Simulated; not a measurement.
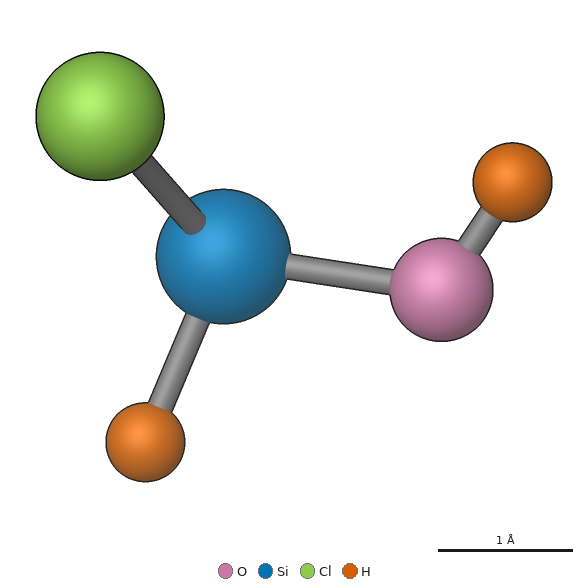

Simulated data, not a measurement (program: the program).

Every bond is drawn as one stick, whatever its order.

State: neutral, doublet.

Q: Which formula does it have?

A: ClH₂OSi, 5 atoms: 1 chlorine, 2 hydrogen, 1 oxygen and 1 silicon.

Q: What is the point group of this geometry?

A: C1.

Cost: the run behind this (5 atoms in its input) took 51 s (wall time) on 2 threads of Arm Neoverse V2. The host was shared with other jobs. The program was a development build.
